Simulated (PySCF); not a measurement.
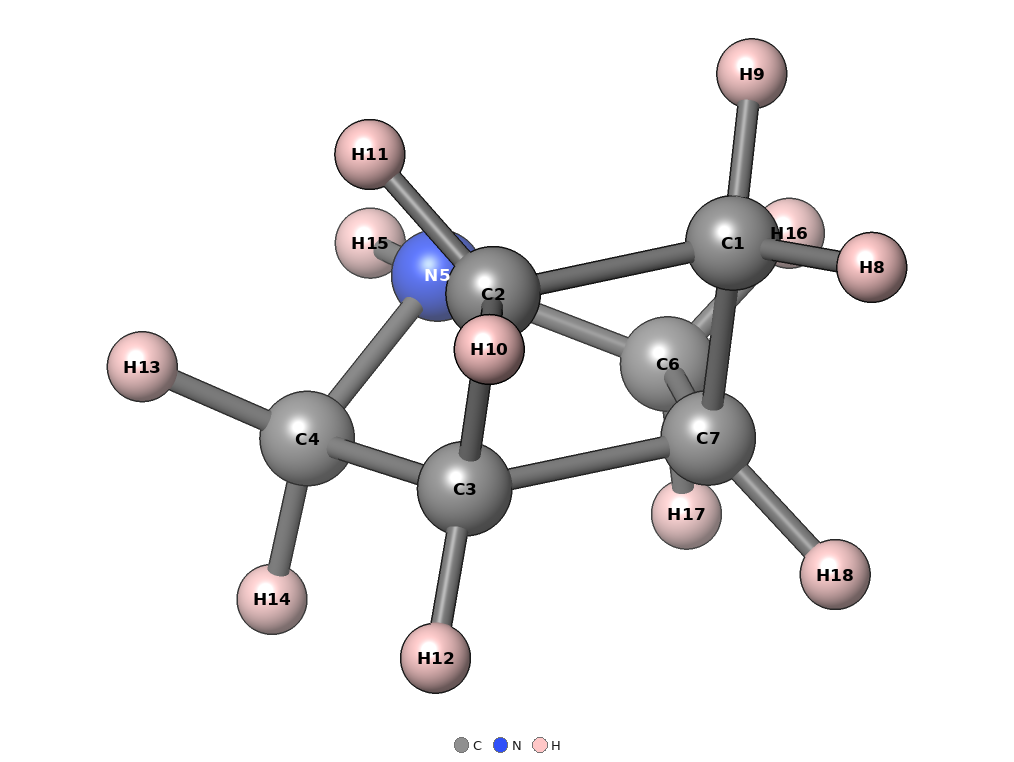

Depth is shown by fading: the farther an atom, the more it takes the colour of the background. The computed structure is the end point of a PBE0-D3(BJ)/def2-SVP optimisation. No frequency run is at hand to confirm it as a minimum.

Q: How is the 5-membered ring C3–C4–N5–C6–C7 puckered?

A: It is an envelope, with N5 as the flap. The Cremer–Pople amplitude Q is 0.42 Å.

Q: Give the torsion angles round the ring, beginning with the bond from its second to its third atom.

A: 44°, −44°, 26°, 0°, −26°.

Timing: the PBE0-D3(BJ)/def2-SVP geometry optimisation behind this took 72 s of wall time on one thread of Intel Xeon Platinum 8259CL. Shared host.
